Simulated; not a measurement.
All-electron atom: Np32+ in [Kr] 4d10 4f14 5s1. Calculated with a radial shooting solver on a logarithmic mesh with Libxc functionals: scalar-relativistic Kohn-Sham, PBE, spin-unpolarised, spherical densities, point nucleus.

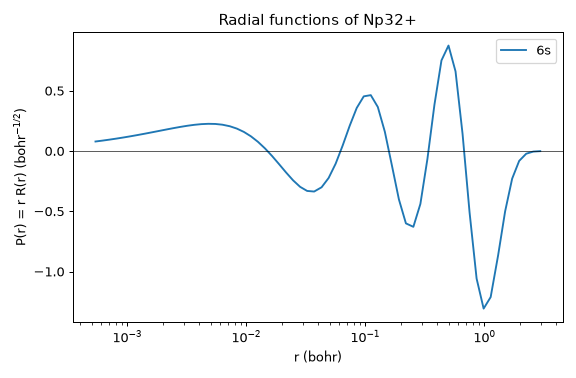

The figure shows P(r) = r R(r) for 6s. 6s (empty): eigenvalue -682.75 eV, 5 radial nodes at r = 0.0150, 0.0619, 0.158, 0.339, 0.675 bohr, <r> = 0.973 bohr, 90 % of the charge inside 1.34 bohr.

The run behind this took 0.13 s of wall time on one thread (processor not recorded).
